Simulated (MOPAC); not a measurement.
# MNDOD run of BClF (SMILES F[B]Cl)

Aim: the vertical ionisation energy of BClF at MNDOD, from 2 runs. 

The results are computed with MOPAC 23.2.5.

10 further runs of the same task are left out: 10 set aside as unsound or not needed.

## Step 1: The system as given

The species is BClF (3 atoms), meant as a doublet with charge 0. As SMILES, `F[B]Cl`. Geometry: optimised at MNDOD.

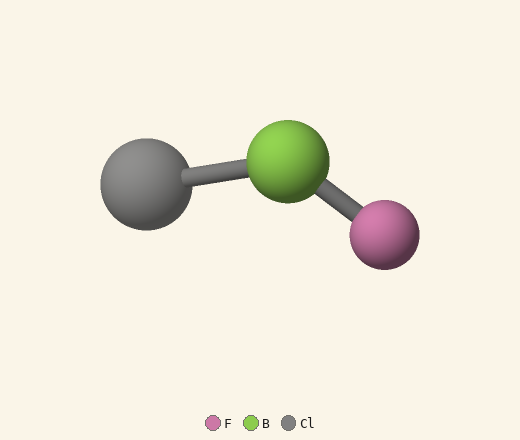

The structure, seen from a chosen angle (fluorine pink, boron green, chlorine grey).

## Step 2: The harmonic vibrations at MNDOD

calc.mop

```
charge=0 thermo(200,600,200) uhf force mndod aux(precision=6) threads=1
BClF frequencies

F 0.492100 1 1.138351 1 0.373976 1
B -0.315219 1 0.285096 1 -0.129894 1
Cl -0.170325 1 -1.412742 1 -0.228673 1
```

Launch:

```
mopac calc.mop
```

calc.out:

```text
MOPAC v23.2.5
MNDOD CALCULATION RESULTS
[...]
           Empirical Formula: F B Cl  =     3 atoms
      MOLECULAR POINT GROUP   :   Cs
[...]
 DIPOLE           X         Y         Z       TOTAL
 POINT-CHG.     0.670     0.082     0.000     0.675
 HYBRID        -0.586     0.043     0.000     0.588
 SUM            0.083     0.125     0.000     0.150
          GRADIENT NORM =   0.13981
[...]
          ZERO POINT ENERGY       4.275 KCAL/MOL
[...]
 FREQUENCY           374.35         B 2 -- Cl3         +67.8% (128.8%)      9.7%
[...]
 FREQUENCY           866.33         B 2 -- Cl3         +62.5% ( 97.0%)     88.4%
[...]
 FREQUENCY          1750.22         F 1 -- B 2         +68.2% ( 99.7%)     99.7%
[...]
   TEMP. (K)   PARTITION FUNCTION   H.O.F.    ENTHALPY  HEAT CAPACITY ENTROPY
                                   KCAL/MOL   CAL/MOLE    CAL/K/MOL  CAL/K/MOL
 298.00  VIB.     0.1215D+01                   249.5774     2.1019     1.2247
         ROT.     0.1346D+05                   888.3052     2.9809    21.8744
         INT.     0.1635D+05                  1137.8826     5.0828    23.0991
         TRA.     0.5097D+27                  1480.5087     4.9681    38.4436
         TOT.                      -83.397    2618.3913    10.0510    61.5428
 200.00  VIB.     0.1075D+01                    82.6041     1.2756     0.5562
         ROT.     0.7399D+04                   596.1780     2.9809    20.6857
[...]
           FORCE CONSTANT IN CARTESIAN COORDINATES (Millidynes/A)
    ATOM   CHEMICAL       X               Y               Z
   NUMBER   SYMBOL  FORCE CONSTANT  FORCE CONSTANT  FORCE CONSTANT
      1       F       12.368549        0.444198        0.001423
      2       B       13.111318        3.283334        0.010557
      3      Cl        2.167616        2.736863        0.001648
[...]
 * JOB ENDED NORMALLY *
[...]
```

Wall time 0.06 s (1 thread of Arm Neoverse V1, shared host).

## Step 3: The singlet cation: a single-point energy at MNDOD

input.mop

```
MNDOD CHARGE=1 1SCF DISP AUX(PRECISION=6) T=10M THREADS=1
BClF, MNDOD

F 0.492100 1 1.138351 1 0.373976 1
B -0.315219 1 0.285096 1 -0.129894 1
Cl -0.170325 1 -1.412742 1 -0.228673 1
```

Launch:

```
mopac input.mop
```

input.out (excerpt; [...] marks lines left out):

```text
MOPAC v23.2.5
MNDOD CALCULATION RESULTS
[...]
           Empirical Formula: F B Cl  =     3 atoms
      MOLECULAR POINT GROUP   :   Cs
[...]
     SCF FIELD WAS ACHIEVED
[...]
                              SUM =        139.37732 KCAL/MOL = FINAL HEAT OF FORMATION
          TOTAL ENERGY            =       -806.21501 EV
          ELECTRONIC ENERGY       =      -1396.58366 EV
          CORE-CORE REPULSION     =        590.36865 EV
          COSMO AREA              =         82.47 SQUARE ANGSTROMS
          COSMO VOLUME            =         65.07 CUBIC ANGSTROMS
          IONIZATION POTENTIAL    =         18.502930 EV
          HOMO LUMO ENERGIES (EV) =        -18.503 -9.397
          NO. OF FILLED LEVELS    =          8
          MOLECULAR WEIGHT        =         65.2614         POINT GROUP:  Cs
[...]
                             CARTESIAN COORDINATES
   1    F        0.492100000     1.138351000     0.373976000
   2    B       -0.315219000     0.285096000    -0.129894000
   3   Cl       -0.170325000    -1.412742000    -0.228673000
           Empirical Formula: F B Cl  =     3 atoms
      MOLECULAR POINT GROUP   :   Cs
[...]
              NET ATOMIC CHARGES AND DIPOLE CONTRIBUTIONS
  ATOM NO.   TYPE          CHARGE      No. of ELECS.   s-Pop       p-Pop       d-Pop
    1          F           0.034829        6.9652     1.81163     5.15355
    2          B           0.420381        2.5796     1.16761     1.41201
    3         Cl           0.544790        6.4552     1.94418     4.48324     0.02779
 DIPOLE           X         Y         Z       TOTAL
 POINT-CHG.    -0.993    -1.063    -0.621     1.581
 HYBRID        -0.506     0.905    -0.169     1.050
 SUM           -1.499    -0.158    -0.790     1.701
[...]
 * JOB ENDED NORMALLY *
[...]
```

Wall time 0.02 s (1 thread of Arm Neoverse V1, shared host).

## Step 4: Outcome

Level: MNDOD.

| quantity | value |
| --- | --- |
| run 2, MNDOD: heat of formation | -83.4 kcal/mol |
| run 2, MNDOD: lowest harmonic wavenumber | 374 cm⁻¹ |
| run 2, MNDOD: highest harmonic wavenumber | 1750 cm⁻¹ |
| run 2, MNDOD: zero-point energy | 17.9 kJ/mol |
| singlet cation: total energy | -29.62786 Eh |
| singlet cation: HOMO energy | -18.50 eV |
| singlet cation: LUMO energy | -9.40 eV |
| singlet cation: HOMO–LUMO gap | 9.11 eV |
| singlet cation: heat of formation | 139.4 kcal/mol |
| vertical ionisation energy (to the singlet cation) | 9.660 eV |

What this shows: Removing an electron at fixed nuclei costs 9.66 eV (223 kcal/mol). Only the singlet of the ionised species was computed; a triplet could lie lower. All 3 modes (run 2, MNDOD) are real, so the shape is a minimum at this level.
